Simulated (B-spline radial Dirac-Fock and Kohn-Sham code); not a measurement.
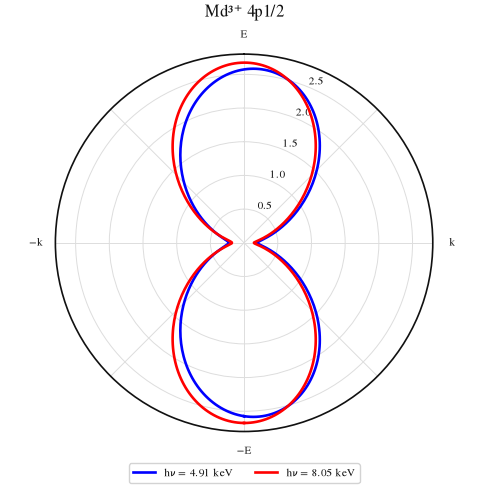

Angular distribution of photoelectrons from N2 (4p1/2) in the plane of the polarisation E (up) and the photon direction k (right), relative to an isotropic one. The figure is for Md³⁺. Level of theory: a Dirac–Hartree–Slater potential; 1 + βP₂(cos θ) + (δ + γ cos²θ) sin θ cos φ with E1 and E1–E2 terms; calculated with a B-spline radial code. Open shells are averaged over j.

At 4.91 keV, β = 1.573, γ = 0.409 and δ = −0.016. At 8.05 keV, β = 1.674, γ = 0.033 and δ = −0.017. At 8.05 keV the emission 45° forward of E is 1.0 times that 45° backward, and the lobe peaks 0° from E.
